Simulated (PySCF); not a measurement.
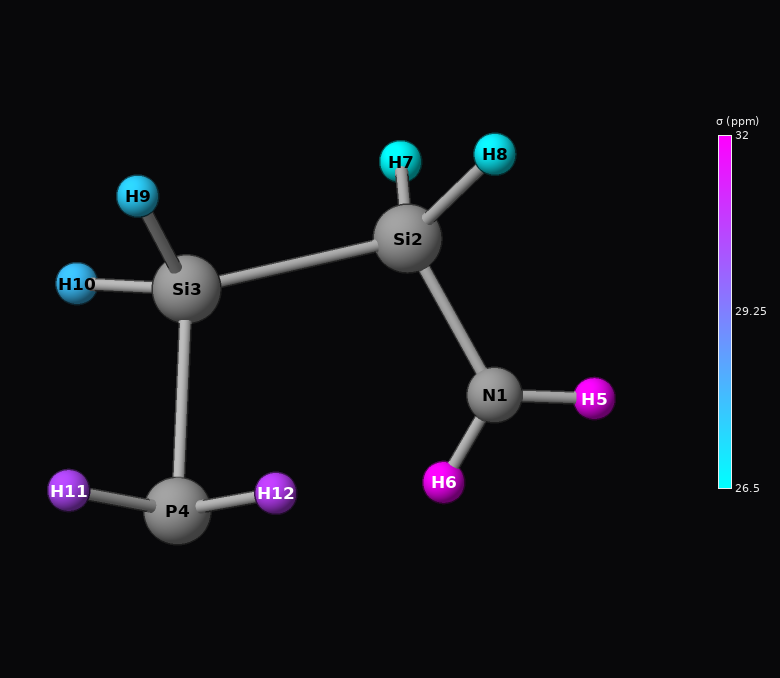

Atoms are coloured by their isotropic NMR shieldings (H only, the others grey). Geometry: an image of a reaction path computed with GFN2-xTB, not a minimum. Properties computed with GIAO PBE0/pcSseg-1 NMR shielding, non-relativistic, gas phase (PySCF 2.14.0).

List the isotropic NMR shieldings of the H atoms.

```csv
atom,σ (ppm)
H5,31.88
H6,31.91
H7,26.55
H8,26.80
H9,27.48
H10,27.83
H11,30.43
H12,30.63
```

Run time: the PBE0/pcSseg-1 NMR shielding run behind this (12 atoms in its input) needed 8.1 s on one thread of Arm Neoverse V1, with a peak memory of 0.7 GiB. The host was shared with other jobs.
